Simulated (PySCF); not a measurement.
# C2H9BSi (SMILES CB(C)[SiH3]): MP2/def2-SVP

Aim: the vertical singlet–triplet gap of C2H9BSi at MP2/def2-SVP, from 2 runs. 

The results are computed with PySCF 2.14.0.

## 1. Starting point

C2H9BSi has 13 atoms, charge 0, and is taken as a singlet. SMILES: `CB(C)[SiH3]`. The coordinates come from a PBE0-D4/def2-TZVP relaxation.

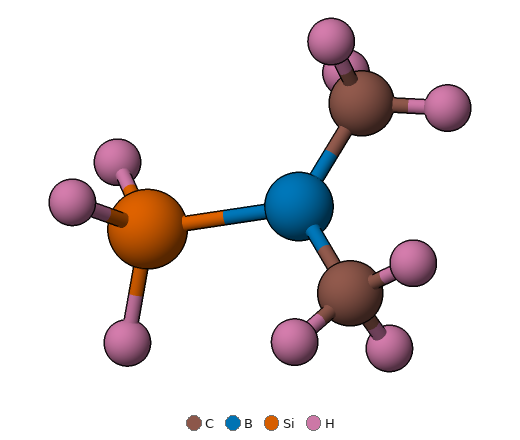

The structure, seen from a chosen angle (carbon brown, boron blue, silicon orange, hydrogen pink).

## 2. A single-point energy at MP2/def2-SVP

Contents of run.py:

```python
# CB(C)[SiH3]
from pyscf import gto, mp

mol = gto.M(
    atom='''
C     -0.067652     2.811346    -1.321863
B      0.193697     0.262861     0.139651
C      2.151453    -0.023622     2.326253
Si    -2.011802    -2.696828    -0.916328
H     -0.759481     2.670561    -3.261100
H     -1.536158     3.857498    -0.275522
H      1.626865     3.994125    -1.265172
H      1.544851    -1.246274     3.875450
H      3.782854    -0.997586     1.470774
H      2.864447     1.763870     3.079876
H     -0.898565    -3.858821    -3.238802
H     -2.232900    -4.736221     1.015539
H     -4.619058    -1.866671    -1.600598
''',
    basis='def2-svp',
    verbose=3,
    max_memory=1860,
    unit='bohr',
    spin=0,
)

mf = mol.RHF()
mf.conv_tol = 1e-10
mf.kernel()
if not mf.converged:
    mf = mf.newton().run(mf.mo_coeff, mf.mo_occ)

pt = mp.MP2(mf, frozen=8).run()
e_tot = pt.e_tot
print('E = %.10f Eh' % e_tot)
```

Run with:

```sh
OMP_NUM_THREADS=1 python run.py
```

Log:

```text
converged SCF energy = -394.417560911518
E(RMP2) = -394.895702418885  E_corr = -0.478141507366216
E(SCS-RMP2) = -394.909596895988  E_corr = -0.492035984469656
E = -394.8957024189 Eh
```

It took 3.3 s on 1 thread of Arm Neoverse V1, shared host; peak memory 0.28 GiB.

## 3. The triplet

Contents of mol.xyz:

```xyz
13

C     -0.035800     1.487700    -0.699500
B      0.102500     0.139100     0.073900
C      1.138500    -0.012500     1.231000
Si    -1.064600    -1.427100    -0.484900
H     -0.401900     1.413200    -1.725700
H     -0.812900     2.041300    -0.145800
H      0.860900     2.113600    -0.669500
H      0.817500    -0.659500     2.050800
H      2.001800    -0.527900     0.778300
H      1.515800     0.933400     1.629800
H     -0.475500    -2.042000    -1.713900
H     -1.181600    -2.506300     0.537400
H     -2.444300    -0.987800    -0.847000
```

Contents of run.py:

```python
from pyscf import gto, mp

mol = gto.M(
    atom='mol.xyz',
    spin=2,
    max_memory=1860,
    charge=0,
    verbose=3,
    basis='def2-svp',
)

mf = mol.UHF()
mf.conv_tol = 1e-10
mf.kernel()
if not mf.converged:
    mf = mf.newton().run(mf.mo_coeff, mf.mo_occ)

pt = mp.MP2(mf, frozen=8).run()
e_final = pt.e_tot
print('E(%s) = %.9f' % ('MP2', e_final))
```

Run with:

```sh
OMP_NUM_THREADS=1 python run.py
```

Log:

```text
WARN: HOMO 0.00352455618217817 >= LUMO -0.256584087156189

converged SCF energy = -394.271218574268  <S^2> = 2.0108767  2S+1 = 3.0072424
E(UMP2) = -394.741961261406  E_corr = -0.470742687137381
E(SCS-UMP2) = -394.751640806609  E_corr = -0.480422232340919
E(MP2) = -394.741961261
```

Run time: 6.3 s. Hardware: 1 thread of Arm Neoverse V1, shared host; peak memory 0.3 GiB.

## 4. What came out

At MP2/def2-SVP, 8 core orbitals frozen:

```
                                                           quantity          value
                                              singlet: total energy  -394.89570 Eh
                      singlet: dipole moment (Hartree–Fock density)         1.38 D
                       singlet: HOMO energy (Hartree–Fock orbitals)      -10.53 eV
                       singlet: LUMO energy (Hartree–Fock orbitals)        2.41 eV
                     singlet: HOMO–LUMO gap (Hartree–Fock orbitals)       12.93 eV
               singlet: correlation energy (8 core orbitals frozen)     -478.1 mEh
                                              triplet: total energy  -394.74196 Eh
                      triplet: dipole moment (Hartree–Fock density)         1.04 D
triplet: HOMO energy (Hartree–Fock orbitals) (highest over α and β)       -6.37 eV
 triplet: LUMO energy (Hartree–Fock orbitals) (lowest over α and β)       -1.18 eV
               triplet: correlation energy (8 core orbitals frozen)     -470.7 mEh
                         triplet: ⟨S²⟩ of the reference determinant          2.011
                   vertical energy of the triplet above the singlet       4.184 eV
```

**Reading.** At this shape the triplet lies 4.18 eV (96 kcal/mol) above the singlet. Mulliken charges (triplet) of the mean-field density run from -0.26 on B2 to +0.61 on Si4; they depend strongly on the basis.
